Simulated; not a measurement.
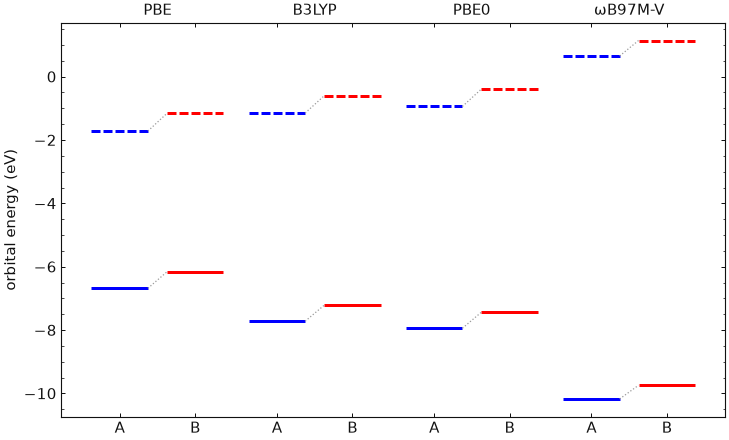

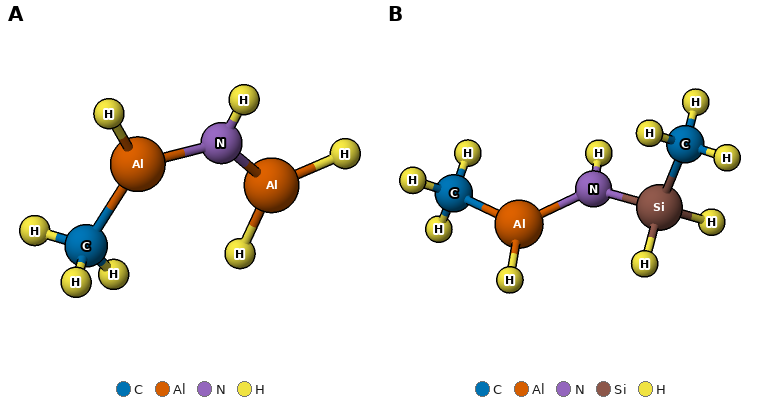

One change: A, CH₇Al₂N (SMILES [CH3][AlH][NH][AlH2]), becomes B, C₂H₁₀AlNSi (SMILES [CH3][AlH][NH][SiH2]C). AlH₂ on N is replaced by CH₅Si (bound through Si). HOMO (solid) and LUMO (dashed) computed in def2-TZVPP at PBE0-D4/def2-TZVP geometries, both minima by their frequencies, gas phase. Empty levels above zero depend strongly on the basis.

> What does the change do to HOMO and LUMO?

PBE: the HOMO rises by 0.52 eV, the LUMO rises by 0.55 eV, and the separation goes from 4.96 to 5.00 eV. B3LYP: the HOMO rises by 0.50 eV, the LUMO rises by 0.54 eV, and the separation goes from 6.57 to 6.61 eV. PBE0: the HOMO rises by 0.50 eV, the LUMO rises by 0.55 eV, and the separation goes from 7.00 to 7.04 eV. ωB97M-V: the HOMO rises by 0.43 eV, the LUMO rises by 0.49 eV, and the separation goes from 10.83 to 10.88 eV.

> Do the functionals agree on the effect?

They agree on the direction for both levels; the HOMO shift lies between 0.43 and 0.52 eV and the LUMO shift between 0.49 and 0.55 eV, while the separations themselves differ by up to 5.9 eV between functionals.

Caveats: one conformer of each flexible molecule.
